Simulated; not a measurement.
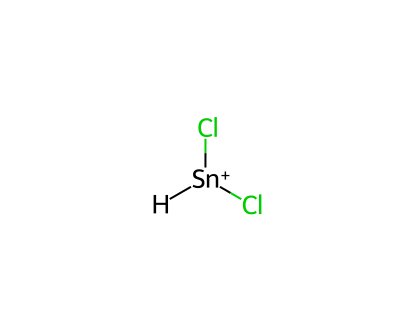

(Drawn from a calculation with the program.)

2D structure. State: charge +1, singlet.

**Give its SMILES.**

[Cl][SnH+][Cl]

**Give the formula, hydrogens included.**

Cl2HSn, charge +1.

**An optimisation with PBE0-D4/def2-TZVP gave a structure of which point group?**

C2v.

Time and hardware: the PBE0-D4/def2-TZVP relaxation behind this (4 atoms in its input) took 14 s (wall time) on 2 threads of Arm Neoverse V1. The host was shared, so the time is rough. The program was a development build.
